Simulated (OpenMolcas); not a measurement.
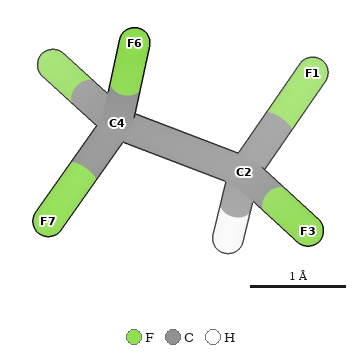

Figure 1. The input geometry (stick view, seen at a tilt; atoms are numbered from 1 in the order of the input).

Run report: C₂HF₅, excited-state calculation (part 1 of 3)

The run: excited-state calculation of C₂HF₅, SMILES FC(F)C(F)(F)F. Method and program: CASPT2/ANO-RCC-VDZP, DKH2 (OpenMolcas 26.06).

The geometry comes from this level: PBE0-D4/def2-TZVP.

Input
```
&GATEWAY
 Coord
 geom.xyz
 Basis
 ANO-RCC-VDZP
 Group
 NoSym
 RICD

&SEWARD

&RASSCF
 FileOrb
 $CurrDir/step2.RasOrb
 Spin
 1
 Nactel
 2 0 0
 Inactive
 28
 Ras2
 2
 CIRoot
 2 2 1
 OrbListing
 Nothing
 OrbAppear
 Compact

&CASPT2
 XMultistate
 all
 DWMS
 1
 DWType
 1
 IPEA
 0.15
 Imaginary
 0.1
```

File geom.xyz
```
8

F      1.108900    -0.553860     1.234420
C      0.191970    -0.710550     0.267130
F     -0.910270    -1.264250     0.795780
C     -0.167930     0.666540    -0.306450
F      0.918210     1.227580    -0.833280
F     -0.654150     1.470010     0.628030
F     -1.077870     0.524920    -1.267700
H      0.591130    -1.360390    -0.517920
```

Run on 1 thread of AMD EPYC (Zen 3), 128 GiB of memory available, shared host.

Launched with:
```bash
export MOLCAS_MEM=1860
pymolcas step11.input > step11.log
```

Log
```
--- Start Module: gateway ---

                                              &GATEWAY

                       available to each process: 1.9 GB of memory, 1 thread

++    Symmetry information:
      ---------------------

                    Character Table for C1

                             E
                    a        1  x, y, xy, Rz, z, xz, Ry, yz, Rx, I
--

++    Basis set information:
      ----------------------

      Basis set label: F.ANO-RCC...3S2P1D.

      Electronic valence basis set:
      ------------------
      Associated Effective Charge   9.000000 au
      Associated Actual Charge      9.000000 au
      Nuclear Model: Point charge

      Shell  nPrim  nBasis  Cartesian Spherical Contaminant
         s      14       3        X
         p       9       2        X
         d       4       1                 X

      Basis set label: C.ANO-RCC...3S2P1D.

      Electronic valence basis set:
      ------------------
      Associated Effective Charge   6.000000 au
      Associated Actual Charge      6.000000 au
      Nuclear Model: Point charge

      Shell  nPrim  nBasis  Cartesian Spherical Contaminant
         s      14       3        X
         p       9       2        X
         d       4       1                 X

      Basis set label: F.ANO-RCC...3S2P1D.

      Electronic valence basis set:
      ------------------
      Associated Effective Charge   9.000000 au
      Associated Actual Charge      9.000000 au
      Nuclear Model: Point charge

      Shell  nPrim  nBasis  Cartesian Spherical Contaminant
         s      14       3        X
         p       9       2        X
         d       4       1                 X

      Basis set label: C.ANO-RCC...3S2P1D.

      Electronic valence basis set:
      ------------------
      Associated Effective Charge   6.000000 au
      Associated Actual Charge      6.000000 au
      Nuclear Model: Point charge

      Shell  nPrim  nBasis  Cartesian Spherical Contaminant
         s      14       3        X
         p       9       2        X
         d       4       1                 X

      Basis set label: F.ANO-RCC...3S2P1D.

      Electronic valence basis set:
      ------------------
      Associated Effective Charge   9.000000 au
      Associated Actual Charge      9.000000 au
      Nuclear Model: Point charge

      Shell  nPrim  nBasis  Cartesian Spherical Contaminant
         s      14       3        X
         p       9       2        X
         d       4       1                 X

      Basis set label: H.ANO-RCC...2S1P.

      Electronic valence basis set:
      ------------------
      Associated Effective Charge   1.000000 au
      Associated Actual Charge      1.000000 au
      Nuclear Model: Point charge

      Shell  nPrim  nBasis  Cartesian Spherical Contaminant
         s       8       2        X
         p       4       1        X
--

++    Molecular structure info:
      -------------------------

                    ************************************************
                    **** Cartesian Coordinates / bohr, angstrom ****
                    ************************************************

     Center  Label                x              y              z                     x              y              z
        1      F1               2.095517      -1.046644       2.332716              1.108900      -0.553860       1.234420
        2      C2               0.362771      -1.342745       0.504803              0.191970      -0.710550       0.267130
        3      F3              -1.720161      -2.389086       1.503806             -0.910270      -1.264250       0.795780
        4      C4              -0.317342       1.259578      -0.579107             -0.167930       0.666540      -0.306450
        5      F5               1.735165       2.319790      -1.574671              0.918210       1.227580      -0.833280
        6      F6              -1.236164       2.777916       1.186805             -0.654150       1.470010       0.628030
        7      F7              -2.036879       0.991955      -2.395606             -1.077870       0.524920      -1.267700
        8      H8               1.117074      -2.570765      -0.978727              0.591130      -1.360390      -0.517920

                    ***************************************
                    *    InterNuclear Distances / bohr    *
                    ***************************************

               1 F1            2 C2            3 F3            4 C4            5 F5            6 F6
    1 F1       0.000000
    2 C2       2.536011        0.000000
    3 F3       4.129000        2.536029        0.000000
    4 C4       4.429363        2.899913        4.429354        0.000000
    5 F5       5.170145        4.429655        6.602259        2.515548        0.000000
    6 F6       5.200046        4.472311        5.199294        2.503603        4.082209        0.000000
    7 F7       6.602243        4.429618        5.170799        2.515572        4.082328        4.082213
    8 H8       3.774381        2.068300        3.774371        4.109595        4.965351        6.231825

               7 F7            8 H8
    7 F7       0.000000
    8 H8       4.964669        0.000000

                    *******************************************
                    *    InterNuclear Distances / angstrom    *
                    *******************************************

               1 F1            2 C2            3 F3            4 C4            5 F5            6 F6
    1 F1       0.000000
    2 C2       1.341999        0.000000
    3 F3       2.184973        1.342009        0.000000
    4 C4       2.343918        1.534568        2.343913        0.000000
    5 F5       2.735923        2.344072        3.493765        1.331171        0.000000
    6 F6       2.751746        2.366645        2.751348        1.324850        2.160212        0.000000
    7 F7       3.493756        2.344053        2.736269        1.331183        2.160275        2.160214
    8 H8       1.997316        1.094497        1.997311        2.174704        2.627551        3.297740

               7 F7            8 H8
    7 F7       0.000000
    8 H8       2.627190        0.000000

                    **************************************
                    *    Valence Bond Angles / degree    *
                    **************************************
                          Atom centers                 Phi
                      1 F1       2 C2       3 F3       108.99
                      1 F1       2 C2       4 C4       108.96
                      1 F1       2 C2       8 H8       109.70
                      3 F3       2 C2       4 C4       108.96
                      3 F3       2 C2       8 H8       109.70
                      4 C4       2 C2       8 H8       110.50
                      2 C2       4 C4       5 F5       109.56
                      2 C2       4 C4       6 F6       111.51
                      2 C2       4 C4       7 F7       109.56
                      5 F5       4 C4       6 F6       108.84
                      5 F5       4 C4       7 F7       108.47
                      6 F6       4 C4       7 F7       108.84

           ***************************************************************
           *              Valence Dihedral Angles / degree               *
           ***************************************************************
                    Atom centers                       Phi1     Phi2     Theta
           1 F1       2 C2       4 C4       5 F5        108.96   109.56    61.14
           1 F1       2 C2       4 C4       6 F6        108.96   111.51   -59.42
           1 F1       2 C2       4 C4       7 F7        108.96   109.56  -179.98
           3 F3       2 C2       4 C4       5 F5        108.96   109.56   179.94
           3 F3       2 C2       4 C4       6 F6        108.96   111.51    59.38
           3 F3       2 C2       4 C4       7 F7        108.96   109.56   -61.18
           5 F5       4 C4       2 C2       8 H8        109.56   110.50   -59.46
           6 F6       4 C4       2 C2       8 H8        111.51   110.50   179.98
           7 F7       4 C4       2 C2       8 H8        109.56   110.50    59.42
--

            Nuclear Potential Energy            360.70808042 au

--- Stop Module: gateway /rc=_RC_ALL_IS_WELL_ ---
--- Module gateway spent 1 second ---

--- Start Module: seward ---

                                              &SEWARD

                       available to each process: 1.9 GB of memory, 1 thread

               SEWARD will generate:
                  Multipole Moment integrals up to order  2
                  Kinetic Energy integrals
                  Nuclear Attraction integrals (point charge)
                  One-Electron Hamiltonian integrals
                  Velocity integrals
                  Relativistic Douglas-Kroll-Hess integrals:
                    - Parametrization         : EXP
                    - DKH order of Hamiltonian: 2
                    - DKH order of Properties : 0
                         - multipole moment operators
                         - electric potential operators
                         - contact operators
                  Orbital angular momentum around ( -0.1701   0.3903   0.1511 )
                  Velocity quadrupole around ( -0.1701   0.3903   0.1511 )
                  Atomic mean-field integrals
                  RI decomposed two-electron repulsion integrals stored Cholesky style
                   - acCD auxiliary basis
                   - CD Threshold:   1.00E-04

                   Integrals are discarded if absolute value <: 1.00E-14
                   Integral cutoff threshold is set to       <: 1.00E-16

            Nuclear Potential Energy            360.70808042 au

      Basis set specifications :
      Symmetry species         a
      Basis functions          103

--- Stop Module: seward /rc=_RC_ALL_IS_WELL_ ---
--- Module seward spent 4 seconds ---

--- Start Module: rasscf ---

                                              &RASSCF

                       available to each process: 1.9 GB of memory, 1 thread

      Header of the ONEINT file:
      --------------------------

      OrdInt status: non-squared

      Cartesian coordinates in angstrom:
      -----------------------------------------------------
      No.  Label        X            Y            Z
      -----------------------------------------------------
       1   F1         1.10890000  -0.55386000   1.23442000
       2   C2         0.19197000  -0.71055000   0.26713000
       3   F3        -0.91027000  -1.26425000   0.79578000
       4   C4        -0.16793000   0.66654000  -0.30645000
       5   F5         0.91821000   1.22758000  -0.83328000
       6   F6        -0.65415000   1.47001000   0.62803000
       7   F7        -1.07787000   0.52492000  -1.26770000
       8   H8         0.59113000  -1.36039000  -0.51792000
      -----------------------------------------------------
      Nuclear repulsion energy =  360.70808042

++    Wave function specifications:
      -----------------------------

      Number of closed shell electrons          56
      Number of electrons in active shells       2
      Max number of holes in RAS1 space          0
      Max nr of electrons in RAS3 space          0
      Number of inactive orbitals               28
      Number of active orbitals                  2
      Number of secondary orbitals              73
      Spin quantum number                      0.0
      State symmetry                             1
--

++    Orbital specifications:
      -----------------------

      Symmetry species                           1
                                                 a
      Frozen orbitals                            0
      Inactive orbitals                         28
      Active orbitals                            2
      RAS1 orbitals                              0
      RAS2 orbitals                              2
      RAS3 orbitals                              0
      Secondary orbitals                        73
      Deleted orbitals                           0
      Number of basis functions                103
--

++    CI expansion specifications:
      ----------------------------

      Number of CSFs                             3
      Number of spin combinations                3
      Number of determinants                     4
      Number of root(s) required                 2
      Root chosen for geometry opt.              2
      CI roots used                              1     2
      weights                                0.500 0.500
      highest root included in the CI            2
      max. size of the explicit Hamiltonian      3
--

++    Optimization specifications:
      ----------------------------

      RASSCF algorithm: LK RI/DF
      Maximum number of macro iterations       200
      Maximum number of SX iterations          100
      Threshold for RASSCF energy            1.000E-08
      Threshold for max MO rotation          1.000E-01
      Threshold for max BLB element          1.000E-04
      Level shift parameter                  5.000E-01
      Make Quasi-Newton update
--

      The MO-coefficients are taken from the file:
      step2.RasOrb
      Title: RASSCF average (pseudo-natural) orbitals

      Total molecular charge    0.00

      ************************************************************************************************************************
      *                                            Wave function control section                                             *
      ************************************************************************************************************************

                                         RASSCF iterations: Energy and convergence statistics
                                         ----------------------------------------------------

          iter iter root      energy       change     param      element    value   shift minimum  type update hh:mm:ss
 Nr of preliminary CI iterations:   1
        1   1   50    0  -573.55641495    0.00E+00   1.61E-01*  12  29 1 -1.45E-01*  0.23   0.00    SX    NO    0:00:00
        2   1   56    0  -573.71134447   -1.55E-01*  1.18E-01*  12  29 1 -1.09E-01*  0.14   0.00    SX    NO    0:00:00
        3   1   52    0  -573.78325484   -7.19E-02* -8.07E-02   12  29 1 -6.44E-02*  0.16   0.00    SX    NO    0:00:00
        4   1   26    0  -573.81644850   -3.32E-02*  7.51E-02   12  29 1 -3.08E-02*  0.16   0.00    SX    NO    0:00:00
        5   1   50    0  -573.83522269   -1.88E-02*  1.76E-01*  30  33 1 -2.56E-02*  0.17   2.50    QN   YES    0:00:00
        6   1   10    0  -573.86285054   -2.76E-02*  1.94E-01*  28  29 1 -2.78E-02*  0.19   2.16    QN   YES    0:00:00
        7   1   16    0  -573.88113999   -1.83E-02* -2.01E-01*  12  29 1  3.40E-02*  0.21   2.06    QN   YES    0:00:00
        8   1   28    0  -573.89612139   -1.50E-02* -2.24E-01*  12  29 1  4.06E-02*  0.21   2.22    QN   YES    0:00:00
        9   1   54    0  -573.91080010   -1.47E-02* -1.84E-01*  12  29 1  3.65E-02*  0.22   1.66    QN   YES    0:00:00
       10   1   24    0  -573.92275268   -1.20E-02*  1.25E-01*  30  37 1  3.56E-02*  0.21   1.64    QN   YES    0:00:00
       11   1   14    0  -573.93607822   -1.33E-02* -1.00E-01*  30  37 1  2.63E-02*  0.21   2.05    QN   YES    0:00:00
       12   1    9    0  -573.94868746   -1.26E-02* -5.17E-02   30  33 1  1.06E-02*  0.20   1.64    LS   YES    0:00:00
       13   1    8    0  -573.95100588   -2.32E-03*  4.24E-02   12  29 1 -1.63E-02*  0.20   1.27    QN   YES    0:00:00
       14   1    7    0  -573.95337337   -2.37E-03*  4.71E-02   12  29 1 -1.16E-02*  0.20   2.02    QN   YES    0:00:00
       15   1    7    0  -573.95563427   -2.26E-03*  5.79E-02   30  31 1 -5.08E-03*  0.19   1.83    QN   YES    0:00:00
       16   1    8    0  -573.95724089   -1.61E-03*  8.21E-02   30  31 1 -5.98E-03*  0.18   1.94    QN   YES    0:00:00
       17   1    8    0  -573.95870514   -1.46E-03* -1.19E-01*  12  29 1  8.36E-03*  0.17   2.09    QN   YES    0:00:00
       18   1    8    0  -573.96036385   -1.66E-03* -1.59E-01*  12  29 1  9.33E-03*  0.15   2.04    QN   YES    0:00:00
       19   1    8    0  -573.96228713   -1.92E-03* -1.82E-01*  30  31 1 -7.91E-03*  0.12   1.86    QN   YES    0:00:00
       20   1    8    0  -573.96435824   -2.07E-03*  1.63E-01*  30  31 1 -6.97E-03*  0.09   1.65    QN   YES    0:00:00
       21   1   10    0  -573.96648191   -2.12E-03*  1.20E-01*  30  32 1  7.79E-03*  0.07   1.71    QN   YES    0:00:00
       22   1    9    0  -573.96875196   -2.27E-03* -7.55E-02   30  32 1  7.84E-03*  0.06   1.86    QN   YES    0:00:00
       23   1    9    0  -573.97073116   -1.98E-03* -6.52E-02   12  29 1 -6.86E-03*  0.05   1.90    QN   YES    0:00:00
       24   1    8    0  -573.97208902   -1.36E-03* -5.05E-02   12  29 1 -4.77E-03*  0.05   1.75    QN   YES    0:00:00
       25   1    8    0  -573.97280107   -7.12E-04* -2.52E-02   23  29 1 -2.44E-03*  0.05   1.57    QN   YES    0:00:00
       26   1    7    0  -573.97309339   -2.92E-04*  1.38E-02   23  29 1 -1.86E-03*  0.05   1.52    QN   YES    0:00:00
       27   1    7    0  -573.97320747   -1.14E-04* -1.08E-02   23  29 1 -1.19E-03*  0.05   1.51    QN   YES    0:00:00
       28   1    7    0  -573.97325479   -4.73E-05* -9.14E-03   23  29 1 -7.47E-04*  0.05   1.55    QN   YES    0:00:00
       29   1    7    0  -573.97327753   -2.27E-05*  5.82E-03   30  34 1  4.55E-04*  0.05   1.42    QN   YES    0:00:00
       30   1    6    0  -573.97328683   -9.30E-06*  2.58E-03   30  34 1  3.28E-04*  0.04   1.20    QN   YES    0:00:00
       31   1    6    0  -573.97329003   -3.20E-06* -8.80E-04   12  29 1 -2.42E-04*  0.05   1.14    QN   YES    0:00:00
       32   1    6    0  -573.97329086   -8.34E-07*  3.37E-04   12  29 1 -7.04E-05   0.04   1.26    QN   YES    0:00:00
       33   1    5    0  -573.97329102   -1.59E-07*  2.29E-04   18  42 1 -2.97E-05   0.04   1.09    QN   YES    0:00:00
       34   1    5    0  -573.97329105   -3.03E-08*  1.32E-04   12  29 1  2.02E-05   0.04   1.09    QN   YES    0:00:00
       35   1    5    0  -573.97329106   -8.65E-09   1.18E-04   27  29 1  1.01E-05   0.04   1.60    QN   YES    0:00:00
      Convergence after 35 iterations
       36   1    5    0  -573.97329107   -4.65E-09   1.18E-04   27  29 1  6.32E-06   0.04   1.60    QN   YES    0:00:00
```

Run time: the OpenMolcas run behind this (8 atoms in its input) took 27 s on one thread of AMD EPYC 7R43 (Zen 3). The machine was shared, so the time is rough.
